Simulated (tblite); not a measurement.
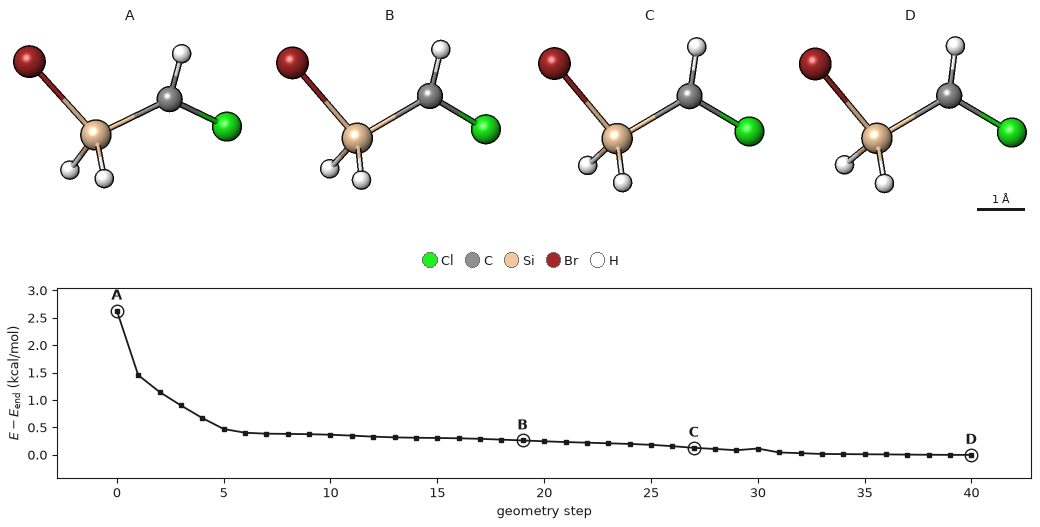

Frames of a relaxation of CH₃BrClSi (multiplicity 2), marked on the history of the run. A ball-and-stick model, seen at a tilt.

Theory: GFN2-xTB geometry optimisation, gas phase in tblite. 

**What happens along the run?**

The atom that moves furthest after the best rigid fit is an H atom (0.39 Å). By element the largest moves are H 0.39 Å, Cl 0.38 Å, Br 0.22 Å, Si 0.08 Å, C 0.08 Å. Among the contacts that change: C–Si 1.814 → 1.849 Å, H–Si 1.488 → 1.458 Å, Br–Si 2.199 → 2.217 Å, C–H 1.095 → 1.080 Å. Among the angles between lasting bonds that change: Cl–C–Si 129.1° → 121.7°, C–Si–Br 109.1° → 103.2°, Si–C–H 118.9° → 124.3°. Among other motions, groups turn about C–Si by about 25°. After 40 geometry steps the energy has fallen by 2.63 kcal/mol. From step 0 to 19: an H atom moves most (0.12 Å), energy −2.37 kcal/mol. From step 19 to 27: an H atom moves most (0.21 Å), energy −0.13 kcal/mol. From step 27 to 40: the Cl atom moves most (0.13 Å), energy −0.13 kcal/mol.

| step | E − E(0), kcal/mol |
| --- | --- |
| 0 | 0.00 |
| 1 | -1.18 |
| 2 | -1.48 |
| 3 | -1.73 |
| 4 | -1.96 |
| 5 | -2.16 |
| 6 | -2.23 |
| 7 | -2.24 |
| 8 | -2.25 |
| 9 | -2.25 |
| 10 | -2.26 |
| 12 | -2.30 |
| 13 | -2.31 |
| 15 | -2.32 |
| 16 | -2.33 |
| 18 | -2.35 |
| 19 | -2.37 |
| 21 | -2.40 |
| 23 | -2.42 |
| 24 | -2.43 |
| 26 | -2.47 |
| 27 | -2.50 |
| 29 | -2.55 |
| 31 | -2.59 |
| 32 | -2.60 |
| 34 | -2.62 |
| 35 | -2.62 |
| 37 | -2.63 |
| 38 | -2.63 |
| 40 | -2.63 |

The GFN2-xTB geometry optimisation behind this (7 atoms in its input) took 0.19 s of wall time on one thread of Arm Neoverse V1, with a peak memory of 0.17 GiB. The host was shared with other jobs.
